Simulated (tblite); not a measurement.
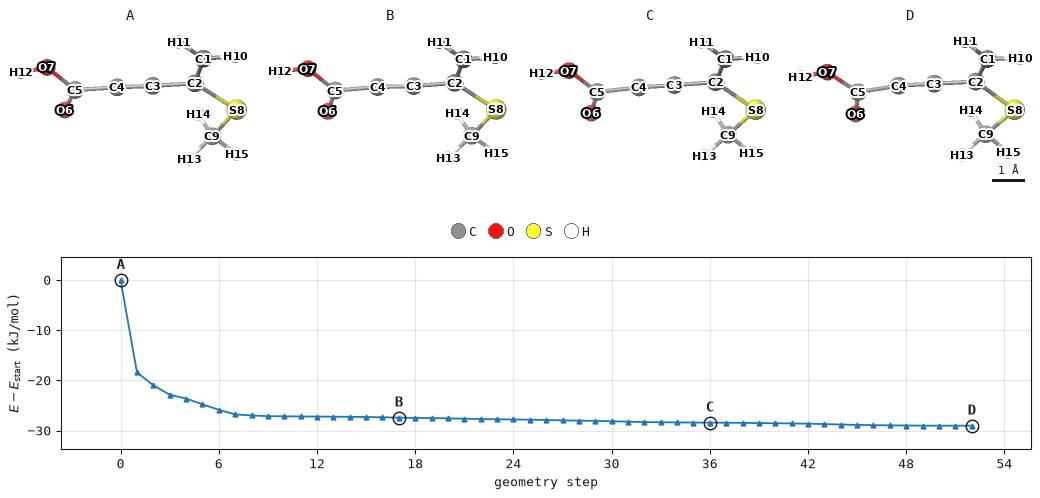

Frames of a relaxation of C$_{6}$H$_{6}$O$_{2}$S (charge +1, multiplicity 2), marked on the history of the run. Style: ball-and-stick. Shown from a free direction.

Computed with tblite 0.8.0, GFN2-xTB geometry optimisation, gas phase. 

### What happens along the run?

Over 52 geometry steps the energy falls by 29.0 kJ/mol. The largest move after the best rigid fit is that of O6, 0.38 Å. Largest moves by element: O 0.38 Å, H 0.29 Å, C 0.23 Å, S 0.07 Å. Among the contacts that change: C1–C2 1.442 → 1.354 Å, C5–O7 1.352 → 1.312 Å, C4–C5 1.419 → 1.457 Å, C2–S8 1.736 → 1.759 Å. Among the angles between lasting bonds that change: C5–O7–H12 103.9° → 112.3°, C3–C4–C5 178.7° → 171.5°, C3–C2–S8 124.0° → 118.1°. Cost: 0.41 s on 1 thread of Arm Neoverse V1, on a shared host. From step 0 to 17: O6 moves most (0.11 Å), energy −27.4 kJ/mol. From step 17 to 36: H15 moves most (0.17 Å), energy −1.00 kJ/mol. From step 36 to 52: H12 moves most (0.18 Å), energy −0.60 kJ/mol.

```
step  E − E(0), kJ/mol
   0              0.00
   1            -18.40
   2            -20.97
   3            -22.85
   4            -23.61
   5            -24.75
   6            -25.85
   7            -26.77
   8            -26.98
   9            -27.12
  10            -27.15
  12            -27.20
  14            -27.25
  17            -27.41
  19            -27.51
  21            -27.63
  23            -27.74
  25            -27.83
  28            -28.01
  30            -28.14
  32            -28.29
  34            -28.37
  37            -28.43
  39            -28.49
  41            -28.57
  43            -28.70
  45            -28.86
  48            -28.98
  50            -29.01
  52            -29.01
```
